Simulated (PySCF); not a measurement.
**Run report: O2, single-point calculation**

- system: O2, multiplicity 3
- method: UKS B3LYP-D4/def2-QZVPP (PySCF 2.14.0)

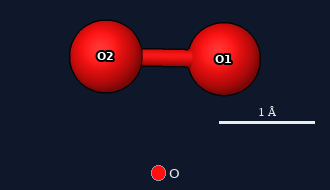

Fig. 1: The input geometry (ball-and-stick view, seen at a tilt; atoms are numbered from 1 in the order of the input). Bond lengths as drawn: O–O 1.30 Å.

Results in brief

| quantity | value |
| --- | --- |
| outcome | converged |
| total energy | −4092.2434 eV |
| ⟨S²⟩ | 2.011 |
| SCF solution under orbital rotations | stable |
| hardware | 2 threads of AMD EPYC (Zen 5), 16 GiB of memory available, shared host |
| wall time | 9.3 s (CPU time 28 s) |
| peak memory | 0.71 GiB |

Input
```python
import json, numpy as np
from pyscf import gto, scf, dft, mp, cc, lib
mol = gto.M(atom="""
O      0.000000     0.000000     0.000000
O      0.000000     0.000000     1.300200
""", basis='def2-QZVPP', charge=0, spin=2, verbose=3, max_memory=4000)
def mean_field(mol):
    mf = dft.UKS(mol, xc='b3lyp')
    mf.grids.level = 3
    mf.disp = "d4"
    mf.conv_tol = 1e-9; mf.chkfile = None; mf.max_cycle = 100
    return mf
last = {}
def solved(mol):
    mf = mean_field(mol); mf.kernel(last.get('dm'))
    if not mf.converged: mf = mf.newton().run(mf.mo_coeff, mf.mo_occ).undo_soscf()
    for _ in range(2 if mol.verbose or not last else 0):   # follow an internal instability downhill
        mo, _, stable, _ = mf.stability(return_status=True)
        if stable: break
        mf.kernel(mf.make_rdm1(mo, mf.mo_occ))
        if not mf.converged: mf = mf.newton().run(mf.mo_coeff, mf.mo_occ).undo_soscf()
    assert mf.converged
    last['dm'] = mf.make_rdm1()
    return mf
out = {}
def energy(mol, gradient=False):
    mf = out['mf'] = solved(mol)
    e = mf.e_tot
    out.update(e=e, ref=mf.e_tot)
    if not gradient: return e
    return e, mf.nuc_grad_method().kernel()
print('Total energy: %.8f Eh' % energy(mol))
mf = out.pop('mf')
out['s2'] = mf.spin_square()[0]
out['dipole'] = mf.dip_moment(unit='Debye').tolist()
out['x'] = mol.atom_coords(unit='angstrom').tolist()
json.dump(out, open('result.json', 'w'))
```

Launched with:
```bash
OMP_NUM_THREADS=2 python input.py
```

What the program printed
```
WARN: HOMO -0.266980700847622 >= LUMO -0.266980700847638
converged SCF energy = -150.387171045531  <S^2> = 2.0107423  2S+1 = 3.007153
<class 'pyscf.dft.uks.UKS'> wavefunction is stable in the internal stability analysis
Total energy: -150.38717105 Eh
Dipole moment(X, Y, Z, Debye): -0.00000, -0.00000,  0.00000
```
